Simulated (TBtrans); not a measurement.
# Conductance against thickness: layers of W in Ag(111), on the host's sites

Runs of layers of W in Ag(111), on the host's sites, by LDA in SIESTA and TBtrans, DZP basis; each point is a run of its own. The atoms stand where they were built, without relaxation. Spin–orbit coupling is left out. Both spins are treated alike.

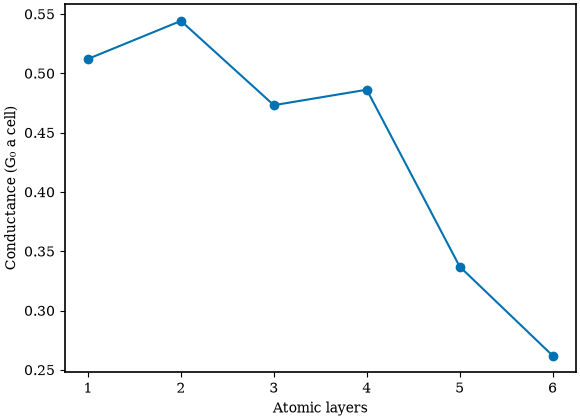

With one layer the conductance is 0.512 G₀ a cell, with six it is 0.262. It rises and falls from point to point rather than steadily; interference in the film and the limited mesh of k-points can both do that. In the plane the film is squeezed or stretched to the host's lattice.

| Atomic layers | Conductance (G₀ a cell) |
| --- | --- |
| 1 | 0.512 |
| 2 | 0.544 |
| 3 | 0.473 |
| 4 | 0.486 |
| 5 | 0.337 |
| 6 | 0.262 |

Values given without a source come from calculations.

Measured cost of this study's runs, whether or not they are used above (TBtrans, transmission, LDA, k-mesh 10×10×2, basis DZP, transverse mesh 18×18), all on 4 MPI ranks of Arm Neoverse V1, shared host:

| formula | atoms | wall time |
| --- | --- | --- |
| Ag14W | 15 | 50 s |
| Ag13W2 | 15 | 51 s |
| Ag4W | 15 | 51 s |
| Ag7W2 | 18 | 54 s |
| Ag13W5 | 18 | 55 s |
| Ag2W | 18 | 55 s |

Each time is that of one step. Some steps read the files of earlier runs, which need not all be listed here.
